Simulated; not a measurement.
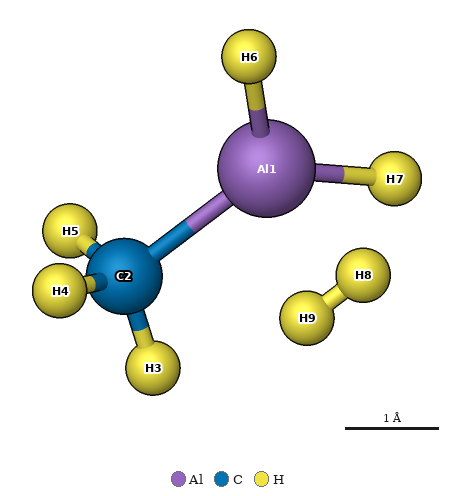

Fig. 1: The starting structure (ball-and-stick view, seen at a tilt; atoms are numbered from 1 in the order of the input). Sticks mark near contacts. Bond lengths as drawn: Al–C 1.99 Å, Al–H 1.61 Å, C–H 1.11 Å and H–H 0.78 Å.

## Nudged elastic band, with input and output: CH7Al

CH7Al, computed with RKS PBE/cc-pVDZ.

It belongs to a series of runs on one base structure; here: band between the two ends. Figures and captions count atoms from 1; the log counts them from 0 in places.

Input
```yaml
crystal:
  periodic: [false, false, false]
  atoms:
    - { symbol: Al, position_ang: [-0.009479, -0.022586, 0.350939] }
    - { symbol: C, position_ang: [0.025447, 0.285476, 2.31186] }
    - { symbol: H, position_ang: [-0.923541, 0.00184, 2.812392] }
    - { symbol: H, position_ang: [0.864503, -0.237425, 2.816267] }
    - { symbol: H, position_ang: [0.171613, 1.372759, 2.499983] }
    - { symbol: H, position_ang: [1.367979, -0.194253, -0.466454] }
    - { symbol: H, position_ang: [-1.389061, 0.11908, -0.469064] }
    - { symbol: H, position_ang: [-0.286195, -2.277143, 0.178885] }
    - { symbol: H, position_ang: [-0.249465, -2.191448, 0.950892] }
basis:
  gaussian: { orbitals: cc-pVDZ }
hamiltonian:
  xc: pbe
neb:
  order_check: false
  images: 7
  f_tol: 0.03
  max_iterations: 60
  final_atoms:
    - { symbol: Al, position_ang: [-0.07322123, -0.56439966, -0.31137761] }
    - { symbol: C, position_ang: [-0.02701174, -0.16460641, 2.49052525] }
    - { symbol: H, position_ang: [-0.96811875, 0.04375875, 3.03015132] }
    - { symbol: H, position_ang: [0.81816334, -0.28710248, 3.19209558] }
    - { symbol: H, position_ang: [0.19833476, 0.69122001, 1.82168756] }
    - { symbol: H, position_ang: [1.37466681, 0.1051069, -0.50971219] }
    - { symbol: H, position_ang: [-1.40214678, 0.33089561, -0.43337755] }
    - { symbol: H, position_ang: [-0.19983456, -2.16774317, -0.24194678] }
    - { symbol: H, position_ang: [-0.14903086, -1.13082954, 1.94765442] }
  initial_path:
    images:
      - { positions_ang: [[-0.009479, -0.022586, 0.350939], [0.025447, 0.285476, 2.31186], [-0.923541, 0.00184, 2.812392], [0.864503, -0.237425, 2.816267], [0.171613, 1.372759, 2.499983], [1.367979, -0.194253, -0.466454], [-1.389061, 0.11908, -0.469064], [-0.286195, -2.277143, 0.178885], [-0.249465, -2.191448, 0.950892]] }
      - { positions_ang: [[-0.00810155, -0.02951998, 0.25984493], [0.02031579, 0.22524896, 2.31004608], [-0.94112482, -0.06037861, 2.78209032], [0.84150003, -0.34118355, 2.78745179], [0.18881261, 1.29923384, 2.53303306], [1.36199144, -0.166984, -0.5493005], [-1.38128221, 0.06949198, -0.54872743], [-0.27551381, -2.15119359, 0.2954161], [-0.23479648, -1.98841505, 1.11584565]] }
      - { positions_ang: [[-0.0067241, -0.03645397, 0.16875086], [0.01518458, 0.16502192, 2.30823216], [-0.95870864, -0.12259722, 2.75178864], [0.81849706, -0.4449421, 2.75863659], [0.20601223, 1.22570867, 2.56608312], [1.35600388, -0.139715, -0.63214701], [-1.37350342, 0.01990397, -0.62839085], [-0.26483262, -2.02524418, 0.4119472], [-0.22012796, -1.78538209, 1.28079929]] }
      - { positions_ang: [[-0.00534665, -0.04338795, 0.07765679], [0.01005337, 0.10479488, 2.30641824], [-0.97629246, -0.18481583, 2.72148696], [0.79549409, -0.54870065, 2.72982138], [0.22321184, 1.15218351, 2.59913318], [1.35001631, -0.11244599, -0.71499351], [-1.36572463, -0.02968405, -0.70805428], [-0.25415143, -1.89929477, 0.52847829], [-0.20545944, -1.58234914, 1.44575294]] }
      - { positions_ang: [[-0.0039692, -0.05032193, -0.01343728], [0.00492216, 0.04456783, 2.30460432], [-0.99387628, -0.24703444, 2.69118528], [0.77249112, -0.6524592, 2.70100618], [0.24041145, 1.07865834, 2.63218324], [1.34402875, -0.08517699, -0.79784001], [-1.35794584, -0.07927207, -0.7877177], [-0.24347025, -1.77334536, 0.64500939], [-0.19079092, -1.37931619, 1.61070658]] }
      - { positions_ang: [[-0.02128221, -0.17884137, -0.08792237], [-0.00306131, -0.00772573, 2.35108455], [-0.9874369, -0.17433615, 2.77592679], [0.78390917, -0.56112002, 2.82377853], [0.22989228, 0.98179876, 2.42955932], [1.35168827, -0.03760602, -0.72580806], [-1.36899607, 0.02326985, -0.69913267], [-0.23256132, -1.87194481, 0.42327035], [-0.1803509, -1.31719453, 1.69494354]] }
      - { positions_ang: [[-0.03859522, -0.3073608, -0.16240745], [-0.01104479, -0.06001929, 2.39756478], [-0.98099751, -0.10163785, 2.8606683], [0.79532723, -0.46978084, 2.94655088], [0.21937311, 0.88493918, 2.2269354], [1.35934778, 0.00996495, -0.6537761], [-1.38004631, 0.12581177, -0.61054763], [-0.2216524, -1.97054426, 0.20153131], [-0.16991089, -1.25507286, 1.7791805]] }
      - { positions_ang: [[-0.05590822, -0.43588023, -0.23689253], [-0.01902826, -0.11231285, 2.44404501], [-0.97455813, -0.02893955, 2.94540981], [0.80674529, -0.37844166, 3.06932323], [0.20885393, 0.78807959, 2.02431148], [1.3670073, 0.05753593, -0.58174415], [-1.39109654, 0.22835369, -0.52196259], [-0.21074348, -2.06914372, -0.02020774], [-0.15947087, -1.1929512, 1.86341746]] }
      - { positions_ang: [[-0.07322123, -0.56439966, -0.31137761], [-0.02701174, -0.16460641, 2.49052525], [-0.96811875, 0.04375875, 3.03015132], [0.81816334, -0.28710248, 3.19209558], [0.19833476, 0.69122001, 1.82168756], [1.37466681, 0.1051069, -0.50971219], [-1.40214678, 0.33089561, -0.43337755], [-0.19983456, -2.16774317, -0.24194678], [-0.14903086, -1.13082954, 1.94765442]] }
```

Run on 1 thread of Arm Neoverse V1, 24 GiB of memory available, shared host.

Launched with:
```bash
dft run input.yaml --threads 1 --pin off --max-ram 2048MiB --backend cpu --events-out ev --progress --plain --runs-dir out
```

The program's output
```
Engine: dft, aarch64-unknown-linux-gnu
Functional definition: PBE
  parameter kappa = 0.804
  parameter beta = 0.06672455060314922
  exchange = pbe_x(kappa = kappa, mu = beta*pi^2/3)
  correlation = pbe_c(beta = beta)
839 factors; their error is unknown
mean field evaluation 1: about -7733.2353 eV, gradient 5.4e1 eV
mean field evaluation 2: about -7720.3213 eV, gradient 7.8e1 eV
mean field evaluation 4: about -7740.9374 eV, gradient 2.2e0 eV
mean field evaluation 8: about -7740.9272 eV, gradient 2.8e-2 eV
mean field -7740.92721525 eV, -284.4738281715 hartree, gradient 5.0e-5 eV, S^2 0.000000; 0 other end points of the search recorded, 0 dependent functions left out
the calculation of the forces begins
reference -7740.92725630 eV, -284.4738296801 hartree; 13, 13 occupied and 54, 54 virtual orbitals, 839 factors
839 factors; their error is unknown
mean field evaluation 16: about -7730.6495 eV, gradient 6.0e1 eV
mean field -7741.25545987 eV, -284.4858909387 hartree, gradient 2.7e-5 eV, S^2 0.000000; 0 other end points of the search recorded, 0 dependent functions left out
[... from here on the field's lines of each further geometry are left out, up to the last ...]
NEB iter   1: max|band force component| = 7.057e0 eV/Å  barrier→ = 2.1519 eV  barrier← = 2.4801 eV  Δτ_max = 0.2000 Å  (208 SCF iters)
NEB iter   2: max|band force component| = 2.262e0 eV/Å  barrier→ = 1.1329 eV  barrier← = 1.4611 eV  Δτ_max = 0.2000 Å  (176 SCF iters)
NEB iter   3: max|band force component| = 2.078e0 eV/Å  barrier→ = 0.9100 eV  barrier← = 1.2382 eV  Δτ_max = 0.1012 Å  (179 SCF iters)
NEB iter   4: max|band force component| = 6.114e-1 eV/Å  barrier→ = 0.8874 eV  barrier← = 1.2157 eV  Δτ_max = 0.0792 Å  (183 SCF iters)
NEB iter   5: max|band force component| = 2.194e-1 eV/Å  barrier→ = 0.9060 eV  barrier← = 1.2342 eV  CI = image 4  Δτ_max = 0.0467 Å  (173 SCF iters)
NEB iter   6: max|band force component| = 1.072e-1 eV/Å  barrier→ = 0.8966 eV  barrier← = 1.2248 eV  CI = image 4  Δτ_max = 0.0198 Å  (186 SCF iters)
NEB iter   7: max|band force component| = 3.374e-2 eV/Å  barrier→ = 0.8957 eV  barrier← = 1.2240 eV  CI = image 4  Δτ_max = 0.0101 Å  (169 SCF iters)
the calculation of the forces begins
reference -7741.22388118 eV, -284.4847304434 hartree; 13, 13 occupied and 54, 54 virtual orbitals, 839 factors
839 factors; their error is unknown
mean field evaluation 576: about -7740.0318 eV, gradient 2.6e-5 eV
mean field -7740.03175303 eV, -284.4409205417 hartree, gradient 2.6e-5 eV, S^2 0.000000; 1 other end points of the search recorded, 0 dependent functions left out
the calculation of the forces begins
reference -7740.03179483 eV, -284.4409220782 hartree; 13, 13 occupied and 54, 54 virtual orbitals, 839 factors
NEB iter   8: max|band force component| = 1.779e-2 eV/Å  barrier→ = 0.8955 eV  barrier← = 1.2237 eV  CI = image 4  Δτ_max = 0.0000 Å  (304 SCF iters)
```

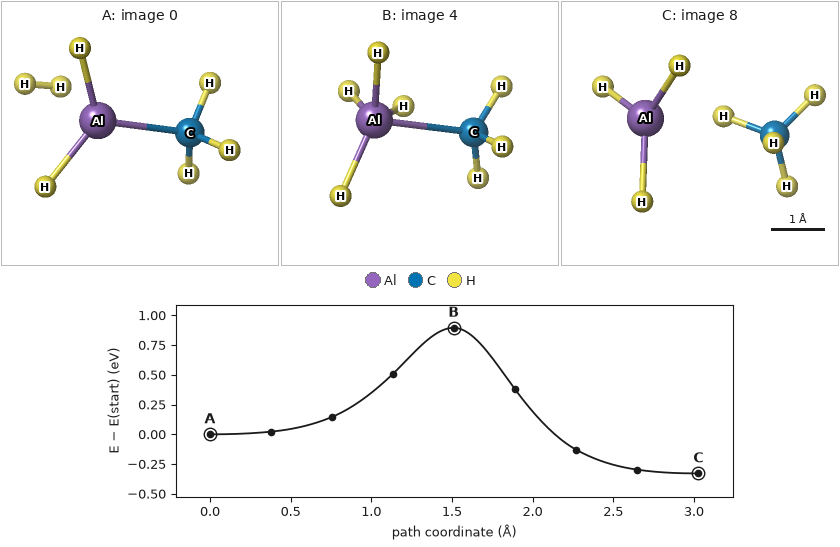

Fig. 2: Images of the last band (counted from 0; ball-and-stick, seen at a tilt) above the energy along the path; the line is a cubic interpolation that uses the forces. The highest image is number 4, 0.895 eV above the start and 1.224 eV above the end (the climbing image); the end lies 0.328 eV below the start. The path is 3.03 Å long. The band converged in 8 iterations.

```
Total energy: -7740.03179483 eV, -284.4409220782 hartree
Atom 0 at    -0.042759    -0.274830     0.060443 Å, force     0.004354     0.001474    -0.009844 eV/Å
Atom 1 at    -0.025669    -0.070646     2.231204 Å, force     0.000871    -0.000904     0.001517 eV/Å
Atom 2 at    -0.994005    -0.187421     2.756920 Å, force     0.006874     0.000365     0.002993 eV/Å
Atom 3 at     0.790110    -0.502391     2.845939 Å, force    -0.007192     0.003792    -0.001167 eV/Å
Atom 4 at     0.181840     1.021300     2.169685 Å, force    -0.002650     0.000204     0.001973 eV/Å
Atom 5 at     1.430102    -0.056140    -0.509663 Å, force     0.004272     0.002494     0.002032 eV/Å
Atom 6 at    -1.460147     0.202910    -0.490818 Å, force    -0.004855     0.002169    -0.000203 eV/Å
Atom 7 at    -0.184630    -1.967849     0.535416 Å, force    -0.008489    -0.011593    -0.005446 eV/Å
Atom 8 at    -0.123041    -1.308632     1.386574 Å, force     0.006815     0.002000     0.008146 eV/Å
Dipole moment:     0.006657     0.039175     0.278763 e Å
this run last wrote the band of iteration 8 to [file]
```

The last band as extended XYZ (Å, eV, eV/Å)
```
9
Properties=species:S:1:pos:R:3:forces:R:3 image=0 energy=-7740.92721
Al   -0.0095   -0.0226    0.3509   -0.0004   0.0126   0.0167
C     0.0254    0.2855    2.3119   -0.0006  -0.0143  -0.0147
H    -0.9235    0.0018    2.8124    0.0028   0.0001   0.0073
H     0.8645   -0.2374    2.8163   -0.0023   0.0030   0.0091
H     0.1716    1.3728    2.5000    0.0007   0.0077  -0.0027
H     1.3680   -0.1943   -0.4665   -0.0014  -0.0024  -0.0053
H    -1.3891    0.1191   -0.4691    0.0024  -0.0027  -0.0052
H    -0.2862   -2.2771    0.1789   -0.0022  -0.0059  -0.0099
H    -0.2495   -2.1914    0.9509    0.0009   0.0020   0.0046
9
Properties=species:S:1:pos:R:3:forces:R:3 image=1 energy=-7740.90475
Al   -0.0173   -0.0073    0.2977    0.0020   0.0147   0.0208
C     0.0136    0.2279    2.2705    0.0046   0.0361   0.0120
H    -0.9543   -0.0398    2.7441    0.0052   0.0270   0.0120
H     0.8175   -0.3632    2.7587    0.0069   0.0326   0.0039
H     0.2109    1.2938    2.5158   -0.0013   0.0344   0.0318
H     1.3613   -0.1478   -0.5240   -0.0068  -0.0090   0.0072
H    -1.4024    0.1322   -0.5133    0.0076  -0.0090   0.0027
H    -0.2487   -2.2438    0.3491   -0.0061  -0.0372  -0.0560
H    -0.2088   -1.9958    1.0872   -0.0122  -0.0896  -0.0345
9
Properties=species:S:1:pos:R:3:forces:R:3 image=2 energy=-7740.78146
Al   -0.0216   -0.0494    0.2451    0.0166   0.1504   0.1156
C     0.0020    0.1362    2.2329    0.0205   0.1723   0.0216
H    -0.9701   -0.1107    2.7114    0.0130   0.0743  -0.0259
H     0.7973   -0.4443    2.7499    0.0116   0.0739  -0.0677
H     0.2073    1.2071    2.4295    0.0042   0.1524   0.2309
H     1.3803   -0.1261   -0.5424   -0.0457  -0.0437  -0.0203
H    -1.4217    0.1513   -0.5234    0.0406  -0.0500  -0.0290
H    -0.2255   -2.1478    0.4982   -0.0235  -0.1844  -0.1091
H    -0.1761   -1.7599    1.1846   -0.0374  -0.3452  -0.1160
9
Properties=species:S:1:pos:R:3:forces:R:3 image=3 energy=-7740.41958
Al   -0.0314   -0.1481    0.1714    0.0451   0.4519   0.4004
C    -0.0121    0.0290    2.2156    0.0402   0.3567  -0.0563
H    -0.9816   -0.1588    2.7273    0.0332   0.0783  -0.1080
H     0.7877   -0.4856    2.7951   -0.0149   0.0666  -0.1800
H     0.1966    1.1122    2.2801    0.0204   0.3254   0.4050
H     1.4108   -0.0964   -0.5277   -0.0654  -0.1092  -0.0553
H    -1.4474    0.1752   -0.5076    0.0444  -0.1168  -0.0650
H    -0.2020   -2.0317    0.5709   -0.0257  -0.2249   0.1188
H    -0.1487   -1.5395    1.2606   -0.0774  -0.8279  -0.4596
9
Properties=species:S:1:pos:R:3:forces:R:3 image=4 energy=-7740.03175
Al   -0.0428   -0.2748    0.0604    0.0044   0.0015  -0.0098
C    -0.0257   -0.0706    2.2312    0.0009  -0.0009   0.0015
H    -0.9940   -0.1874    2.7569    0.0069   0.0004   0.0030
H     0.7901   -0.5024    2.8459   -0.0072   0.0038  -0.0012
H     0.1818    1.0213    2.1697   -0.0027   0.0002   0.0020
H     1.4301   -0.0561   -0.5097    0.0043   0.0025   0.0020
H    -1.4601    0.2029   -0.4908   -0.0049   0.0022  -0.0002
H    -0.1846   -1.9678    0.5354   -0.0085  -0.0116  -0.0054
H    -0.1230   -1.3086    1.3866    0.0068   0.0020   0.0081
9
Properties=species:S:1:pos:R:3:forces:R:3 image=5 energy=-7740.54747
Al   -0.0553   -0.3966   -0.0574   -0.0520  -0.6524  -0.6024
C    -0.0304   -0.1363    2.2805   -0.0292  -0.3162   0.2643
H    -0.9991   -0.1886    2.8040   -0.0355  -0.0041   0.2363
H     0.8014   -0.4981    2.9067    0.0391   0.0279   0.3211
H     0.1768    0.9429    2.0811   -0.0386  -0.3998  -0.4670
H     1.4295   -0.0177   -0.5040    0.0111   0.1928   0.0427
H    -1.4571    0.2413   -0.4776    0.0288   0.1861   0.0518
H    -0.1891   -1.9895    0.4085   -0.0176  -0.1092  -0.6548
H    -0.1049   -1.1010    1.5439    0.0939   1.0749   0.8081
9
Properties=species:S:1:pos:R:3:forces:R:3 image=6 energy=-7741.05573
Al   -0.0667   -0.5027   -0.1854   -0.0167  -0.2282  -0.2677
C    -0.0282   -0.1486    2.3742    0.0013  -0.0197   0.1958
H    -0.9970   -0.1541    2.8998   -0.0012   0.0699   0.1965
H     0.8114   -0.4544    3.0200    0.0151   0.0977   0.2392
H     0.1739    0.8707    1.9896   -0.0166  -0.1470  -0.1956
H     1.4110    0.0304   -0.5095   -0.0343   0.1040  -0.0064
H    -1.4302    0.2921   -0.4735    0.0572   0.0928   0.0004
H    -0.2033   -2.0629    0.2163   -0.0185  -0.1542  -0.3961
H    -0.0992   -1.0141    1.6542    0.0139   0.1846   0.2339
9
Properties=species:S:1:pos:R:3:forces:R:3 image=7 energy=-7741.22384
Al   -0.0724   -0.5542   -0.2675   -0.0023  -0.0298  -0.0460
C    -0.0258   -0.1517    2.4478   -0.0001   0.0018   0.0414
H    -0.9820   -0.0823    2.9953    0.0072   0.0395   0.0529
H     0.8195   -0.3672    3.1251    0.0025   0.0505   0.0593
H     0.1681    0.8041    1.9229   -0.0054  -0.0353  -0.0393
H     1.3898    0.0633   -0.5166   -0.0115   0.0187  -0.0031
H    -1.3994    0.3286   -0.4709    0.0183   0.0150   0.0000
H    -0.2190   -2.1402   -0.0293   -0.0049  -0.0439  -0.1339
H    -0.1069   -1.0440    1.7788   -0.0038  -0.0165   0.0688
9
Properties=species:S:1:pos:R:3:forces:R:3 image=8 energy=-7741.25546
Al   -0.0732   -0.5644   -0.3114    0.0003  -0.0036  -0.0020
C    -0.0270   -0.1646    2.4905   -0.0042  -0.0053  -0.0032
H    -0.9681    0.0438    3.0302    0.0024   0.0012   0.0011
H     0.8182   -0.2871    3.1921   -0.0004   0.0004   0.0005
H     0.1983    0.6912    1.8217    0.0013   0.0017  -0.0006
H     1.3747    0.1051   -0.5097   -0.0013   0.0020   0.0010
H    -1.4021    0.3309   -0.4334    0.0013   0.0006   0.0006
H    -0.1998   -2.1677   -0.2419   -0.0002   0.0014   0.0013
H    -0.1490   -1.1308    1.9477    0.0009   0.0016   0.0012
```

Summary

| quantity | value |
| --- | --- |
| outcome | converged |
| highest image above the start | 0.895 eV |
| highest image above the end | 1.224 eV |
| wall time | 98 s |
| peak memory | 0.12 GiB |

Remarks

Whether the highest image is a saddle point, and of what order, was not checked.
